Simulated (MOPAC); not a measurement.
# C2H6BF (SMILES CCBF): PM3

What is the electrostatic solvation energy at fixed shape (COSMO, dmso) of C2H6BF at PM3? 

Program for the calculation: MOPAC 23.2.5.

### 1 Starting point

C2H6BF: 10 atoms, total charge 0, spin state singlet. SMILES: `CCBF`. The shape is that of a GFN2-xTB optimisation. This is one conformer, not always the lowest.

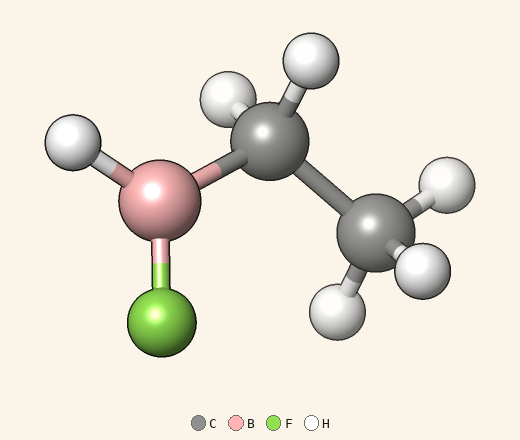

Viewed from a chosen angle; carbon grey, boron pink, fluorine green, hydrogen white.

### 2 Energy and forces at PM3

job.mop reads:

```
DISP BONDS GRADIENTS 1SCF PM3 AUX(PRECISION=6) T=10M THREADS=1
C2H6BF gradient

C     -0.898270 +1     0.745670 +1    -0.299620 +1
C     -0.030490 +1    -0.157880 +1     0.580050 +1
B      1.203240 +1    -0.826600 +1    -0.142070 +1
F      1.414810 +1    -0.616950 +1    -1.423350 +1
H     -1.292160 +1     0.187190 +1    -1.145280 +1
H     -1.734970 +1     1.152400 +1     0.265040 +1
H     -0.310400 +1     1.573920 +1    -0.687730 +1
H     -0.655100 +1    -0.947170 +1     1.010330 +1
H      0.327010 +1     0.414370 +1     1.441470 +1
H      1.976320 +1    -1.524970 +1     0.401160 +1
```

Started as:

```
mopac job.mop
```

job.out:

```text
MOPAC v23.2.5
PM3 CALCULATION RESULTS
[...]
           Empirical Formula: C2 H6 B F  =    10 atoms
      MOLECULAR POINT GROUP   :   Cs
[...]
     SCF FIELD WAS ACHIEVED
[...]
                              SUM =        -94.48556 KCAL/MOL = FINAL HEAT OF FORMATION
          TOTAL ENERGY            =       -867.61771 EV
          ELECTRONIC ENERGY       =      -2334.45783 EV
          CORE-CORE REPULSION     =       1466.84011 EV
          COSMO AREA              =        102.95 SQUARE ANGSTROMS
          COSMO VOLUME            =         87.40 CUBIC ANGSTROMS
          GRADIENT NORM           =         58.38208          =       18.46203 PER ATOM
          IONIZATION POTENTIAL    =         11.757540 EV
          HOMO LUMO ENERGIES (EV) =        -11.758  0.534
          NO. OF FILLED LEVELS    =         12
          MOLECULAR WEIGHT        =         59.8778         POINT GROUP:  Cs
[...]
                             CARTESIAN COORDINATES
   1    C       -0.898270000     0.745670000    -0.299620000
   2    C       -0.030490000    -0.157880000     0.580050000
   3    B        1.203240000    -0.826600000    -0.142070000
   4    F        1.414810000    -0.616950000    -1.423350000
   5    H       -1.292160000     0.187190000    -1.145280000
   6    H       -1.734970000     1.152400000     0.265040000
   7    H       -0.310400000     1.573920000    -0.687730000
   8    H       -0.655100000    -0.947170000     1.010330000
   9    H        0.327010000     0.414370000     1.441470000
  10    H        1.976320000    -1.524970000     0.401160000
           Empirical Formula: C2 H6 B F  =    10 atoms
[...]
              NET ATOMIC CHARGES AND DIPOLE CONTRIBUTIONS
  ATOM NO.   TYPE          CHARGE      No. of ELECS.   s-Pop       p-Pop
    1          C          -0.086734        4.0867     1.13128     2.95546
    2          C          -0.156446        4.1564     1.13730     3.01914
    3          B          -0.056513        3.0565     1.11542     1.94109
    4          F          -0.059602        7.0596     1.57212     5.48748
    5          H           0.040543        0.9595     0.95946
    6          H           0.036951        0.9630     0.96305
    7          H           0.039821        0.9602     0.96018
    8          H           0.089177        0.9108     0.91082
    9          H           0.088822        0.9112     0.91118
   10          H           0.063979        0.9360     0.93602
 DIPOLE           X         Y         Z       TOTAL
 POINT-CHG.    -0.487     0.053     0.998     1.112
 HYBRID        -0.097     0.096    -0.126     0.186
 SUM           -0.584     0.149     0.872     1.060
[...]
 * JOB ENDED NORMALLY *
[...]
```

It took 0.06 s on 1 thread of Intel Xeon Platinum 8488C (Sapphire Rapids), shared host.

### 3 The energy at PM3 (COSMO dmso)

run.py reads:

```python
from ase.calculators.mopac import MOPAC
from ase import Atoms

atoms = Atoms(
    ['C', 'C', 'B', 'F', 'H', 'H', 'H', 'H', 'H', 'H'],
    positions=[
        [-0.898270, 0.745670, -0.299620],
        [-0.030490, -0.157880, 0.580050],
        [1.203240, -0.826600, -0.142070],
        [1.414810, -0.616950, -1.423350],
        [-1.292160, 0.187190, -1.145280],
        [-1.734970, 1.152400, 0.265040],
        [-0.310400, 1.573920, -0.687730],
        [-0.655100, -0.947170, 1.010330],
        [0.327010, 0.414370, 1.441470],
        [1.976320, -1.524970, 0.401160],
    ],
)
mopac = MOPAC(label="job", method="PM3", task="1SCF GRADIENTS PL DAMP=0.5 DISP ITRY=100 EPS=46.8 PRECISE CAMP-KING AUX(PRECISION=6) THREADS=1")
atoms.calc = mopac
energy = atoms.get_potential_energy()
print(f"heat of formation: {energy:.6f} eV")
print("forces (eV/A):")
for sym, f in zip(atoms.get_chemical_symbols(), atoms.get_forces()):
    print(f"{sym:2s} {f[0]:10.5f} {f[1]:10.5f} {f[2]:10.5f}")
homo, lumo = mopac.get_homo_lumo_levels()
print(f"HOMO {homo:.3f} eV, LUMO {lumo:.3f} eV, gap {lumo - homo:.3f} eV")
```

Started as:

```
export ASE_MOPAC_COMMAND="mopac PREFIX.mop > /dev/null 2>&1"
python run.py
```

The program printed:

```text
heat of formation: -4.145449 eV
forces (eV/A):
C     0.76560   -0.70427    0.51041
C     0.09106    0.27701   -1.13089
B    -0.41033   -0.14155    1.56462
F     0.08895    0.19474   -0.91492
H    -0.18108   -0.11548   -0.28889
H    -0.23839    0.12545    0.12875
H     0.11783    0.30243   -0.15486
H    -0.14222   -0.51872    0.12261
H     0.37363    0.20364    0.34955
H    -0.46505    0.37676   -0.18638
HOMO -11.727 eV, LUMO 0.614 eV, gap 12.341 eV
```

The calculator wrote job.mop:

```
PM3 1SCF GRADIENTS PL DAMP=0.5 DISP ITRY=100 EPS=46.8 PRECISE CAMP-KING AUX(PRECISION=6) THREADS=1 RELSCF=0.0001 
Title: ASE calculation

 C  -0.89827 1 0.74567 1 -0.29962 1
 C  -0.03049 1 -0.15788 1 0.58005 1
 B  1.20324 1 -0.8266 1 -0.14207 1
 F  1.41481 1 -0.61695 1 -1.42335 1
 H  -1.29216 1 0.18719 1 -1.14528 1
 H  -1.73497 1 1.1524 1 0.26504 1
 H  -0.3104 1 1.57392 1 -0.68773 1
 H  -0.6551 1 -0.94717 1 1.01033 1
 H  0.32701 1 0.41437 1 1.44147 1
 H  1.97632 1 -1.52497 1 0.40116 1
```

Wall time 0.26 s (1 thread of Intel Xeon Platinum 8488C (Sapphire Rapids), shared host).

### 4 Outcome

At PM3:

| quantity | value |
| --- | --- |
| gas phase: total energy | -31.88436 Eh |
| gas phase: dipole moment | 1.06 D |
| gas phase: HOMO energy | -11.76 eV |
| gas phase: LUMO energy | 0.53 eV |
| gas phase: HOMO–LUMO gap | 12.29 eV |
| gas phase: heat of formation at this unrelaxed shape | -94.5 kcal/mol |
| gas phase: largest force on an atom | 1.383 eV/Å |
| COSMO, dmso: total energy | -31.88613 Eh |
| COSMO, dmso: dipole moment | 1.25 D |
| COSMO, dmso: HOMO energy | -11.73 eV |
| COSMO, dmso: LUMO energy | 0.61 eV |
| COSMO, dmso: HOMO–LUMO gap | 12.34 eV |
| COSMO, dmso: heat of formation at this unrelaxed shape | -95.6 kcal/mol |
| COSMO, dmso: largest force on an atom | 1.624 eV/Å |
| energy change from gas to solvent at fixed shape | -0.048 eV |

In words: The solvent model (COSMO, dmso) lowers the energy by 0.05 eV (−4.6 kJ/mol) at the same shape. It holds the electrostatic part alone, without cavity or dispersion terms. The largest force (COSMO, dmso) is 1.62 eV/Å: the shape isn't a stationary point for this species at this level. The largest force (gas phase) is 1.38 eV/Å: the shape isn't a stationary point for this species at this level.
